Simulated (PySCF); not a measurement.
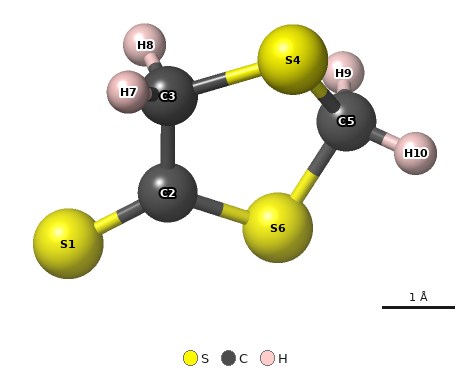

Figure 1. The input geometry (ball-and-stick view, seen at a tilt; atoms are numbered from 1 in the order of the input). Bond lengths as drawn: C–C 1.49 Å, C–H 1.07 to 1.13 Å and C–S 1.63 to 1.87 Å.

# NMR shielding calculation, with input and output: C3H4S3

System: C3H4S3, SMILES S=C1CSCS1.
Method: GIAO HF/pcSseg-1 NMR shielding, non-relativistic, gas phase (PySCF 2.14.0).

The geometry comes from this level: GFN2-xTB, MD frame at 10650 fs, 350 K. Figures and captions count atoms from 1; the log counts them from 0 in places.

Input file:
```
{"job": {"kind": "nmr", "xc": "HF", "basis": "pcSseg-1", "pop": false}, "charge": 0, "multiplicity": 1}
S      3.366857    -5.117883     2.258924
C      1.965377    -4.309686     2.432512
C      1.738981    -3.385020     3.578101
S      0.054044    -2.584756     3.454857
C     -0.692777    -3.941000     2.664687
S      0.522431    -4.776080     1.625473
H      2.435871    -2.571867     3.624983
H      1.712834    -3.983131     4.480101
H     -1.006148    -4.660932     3.483201
H     -1.445468    -3.704814     1.921649
```

The first line tells a small driver script what to run in PySCF; the rest is the geometry in Å.

Command:
```bash
OMP_NUM_THREADS=1 python <driver script> task.json out
```

What the program printed:
```
final grid: 90352 points
cycle   1  E = -1308.1982978036  dE =  1.597e+00  |g| = 7.185e-01  |ddm| = 3.251e+00
cycle   2  E = -1308.2786556187  dE = -8.036e-02  |g| = 6.149e-01  |ddm| = 1.498e+00
cycle   3  E = -1308.3728617658  dE = -9.421e-02  |g| = 7.672e-02  |ddm| = 7.298e-01
cycle   4  E = -1308.3759617375  dE = -3.100e-03  |g| = 3.466e-02  |ddm| = 1.811e-01
cycle   5  E = -1308.3764855604  dE = -5.238e-04  |g| = 9.791e-03  |ddm| = 6.751e-02
cycle   6  E = -1308.3765806159  dE = -9.506e-05  |g| = 4.119e-03  |ddm| = 3.686e-02
cycle   7  E = -1308.3766017767  dE = -2.116e-05  |g| = 1.820e-03  |ddm| = 1.894e-02
cycle   8  E = -1308.3766054791  dE = -3.702e-06  |g| = 6.668e-04  |ddm| = 8.012e-03
cycle   9  E = -1308.3766060951  dE = -6.161e-07  |g| = 2.397e-04  |ddm| = 3.203e-03
cycle  10  E = -1308.3766061736  dE = -7.842e-08  |g| = 8.765e-05  |ddm| = 1.145e-03
cycle  11  E = -1308.3766061859  dE = -1.233e-08  |g| = 4.057e-05  |ddm| = 4.265e-04
cycle  12  E = -1308.3766061887  dE = -2.821e-09  |g| = 1.931e-05  |ddm| = 1.715e-04
cycle  13  E = -1308.3766061896  dE = -8.763e-10  |g| = 9.040e-06  |ddm| = 1.187e-04
converged SCF energy = -1308.3766061896

GIAO shielding tensors (ppm)
atom      isotropic    diamagn.    paramagn.     s11        s22        s33       span
  0 S     -189.274    1049.789   -1239.063  -1060.719   -336.114    829.012   1889.731
  1 C      -87.657     245.743    -333.400   -277.243   -104.651    118.923    396.167
  2 C      138.808     250.956    -112.148     96.017    142.689    177.719     81.703
  3 S      538.484    1055.789    -517.304    298.714    527.235    789.504    490.791
  4 C      159.364     246.943     -87.580    125.407    172.585    180.098     54.692
  5 S      251.015    1050.934    -799.919    -96.057    244.980    604.123    700.180
  6 H       28.454      30.428      -1.974     22.702     28.182     34.477     11.775
  7 H       28.039      31.079      -3.040     21.583     28.680     33.853     12.269
  8 H       26.511      26.794      -0.283     19.857     25.033     34.642     14.784
  9 H       28.217      29.264      -1.047     22.676     25.572     36.401     13.725
```

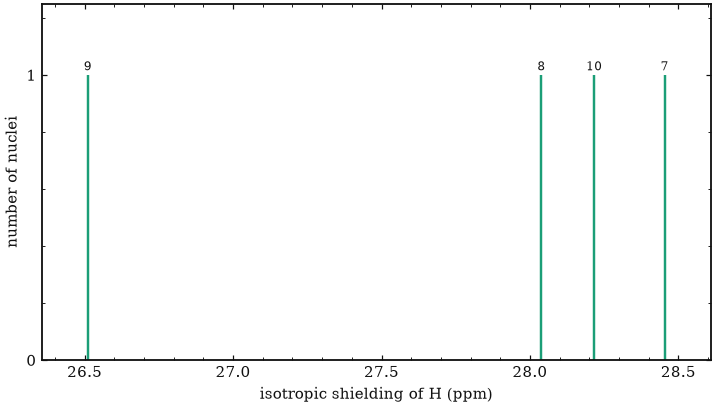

Figure 2. Isotropic shieldings of the hydrogen nuclei in this fixed geometry, labelled by atom number; shielding grows to the right, so chemical shift grows to the left. The least shielded is H9 (26.5 ppm), the most shielded H7 (28.5 ppm).

Results in brief:

```csv
quantity,value
outcome,converged
total energy,−1308.376606 hartree
HOMO,−9.31 eV
LUMO,1.20 eV
dipole moment,2.94 D
"isotropic shielding, S",−189.3 to 538.5 ppm
"isotropic shielding, C",−87.7 to 159.4 ppm
"isotropic shielding, H",26.5 to 28.5 ppm
hardware,"1 CPU thread, shared host"
wall time,10 s
peak memory,0.73 GiB
```

Hardware: one thread of Arm Neoverse N1. The machine was shared with other jobs.
